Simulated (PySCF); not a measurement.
# C5H10Cl2OSi (SMILES CC(=O)CC[SiH2]C(Cl)Cl): what the fields show

Input file:

```
{"job": {"kind": "nmr", "xc": "PBE0", "basis": "pcSseg-1"}, "charge": 0, "multiplicity": 1}
C     -2.949529    -0.935606     0.418785
C     -1.517291    -0.597180     0.136821
O     -0.742009    -1.404925    -0.327120
C     -1.072654     0.800578     0.438336
C      0.439306     0.849097     0.599014
Si     1.298583    -0.357521    -0.605753
C      3.027700     0.514144    -0.828216
Cl     3.811398     0.711978     0.748843
Cl     2.832872     2.102927    -1.589669
H     -3.220660    -1.875030    -0.055297
H     -3.077202    -1.036794     1.495962
H     -3.604352    -0.137010     0.079436
H     -1.605450     1.197571     1.304271
H     -1.368159     1.399778    -0.429007
H      0.699606     0.573988     1.621768
H      0.789884     1.868268     0.449632
H      1.714902    -1.634106    -0.033151
H      0.802724    -0.315471    -1.981493
H      3.730528    -0.035663    -1.450625
```

Launched as:

```sh
OMP_NUM_THREADS=1 python probes_run.py task.json out
```

Geometry: GFN2-xTB.

Method: PBE0/pcSseg-1, SCF density, gas phase, non-relativistic in PySCF.

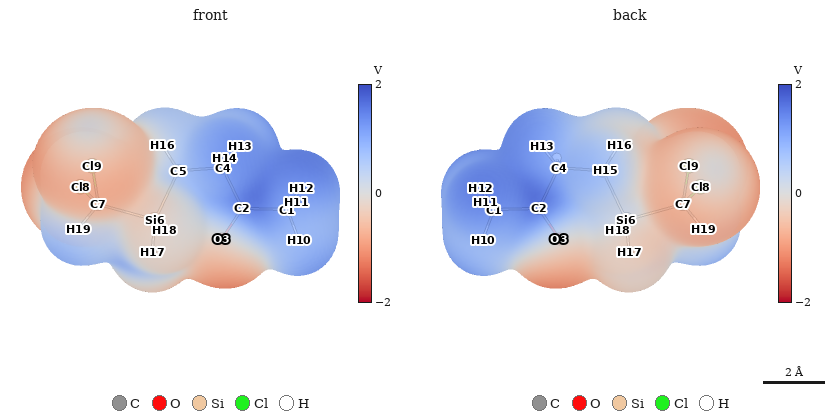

Figure 1. The molecular electrostatic potential painted on the density surface at 0.002 e/bohr³, seen from the front and from behind; red is negative and blue positive.

### Where is the surface potential most negative and most positive?

The most negative region (about −1.1 V, or −25 kcal/mol for a unit charge) lies over O3, the most positive (about +1.6 V, or +37 kcal/mol for a unit charge) over the π face of C2. O3 is a likely acceptor of a hydrogen bond.

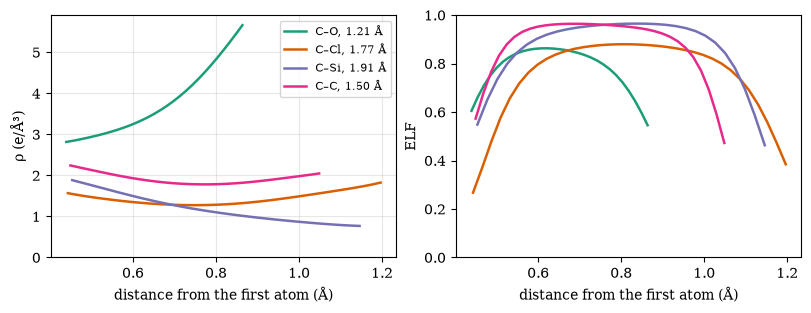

Figure 2. Total electron density and electron localisation function along straight lines between neighbouring atoms. The curves leave out the atomic cores.

### What can be read from the curves?

C–O (1.21 Å): ρ is about 3.3 e/Å³ halfway; the ELF peaks at about 0.85 between the atoms; a short, multiple covalent bond.
C–Cl (1.77 Å): ρ is about 1.3 e/Å³ halfway; the ELF peaks at about 0.90 between the atoms; localised, covalent bonding.
C–Si (1.91 Å): ρ is about 0.91 e/Å³ halfway; the ELF peaks at about 0.95 between the atoms (a covalent bond).
C–C (1.50 Å): the density is about 1.8 e/Å³ at the midpoint; the ELF peaks at about 0.95 between the atoms: localised, covalent bonding.

Time and hardware: the PBE0/pcSseg-1 NMR shielding run behind this (19 atoms in its input) took 1.8 min (wall time) on one thread of Arm Neoverse N1, with a peak memory of 1.1 GiB. The host was shared with other jobs, which can slow a run.
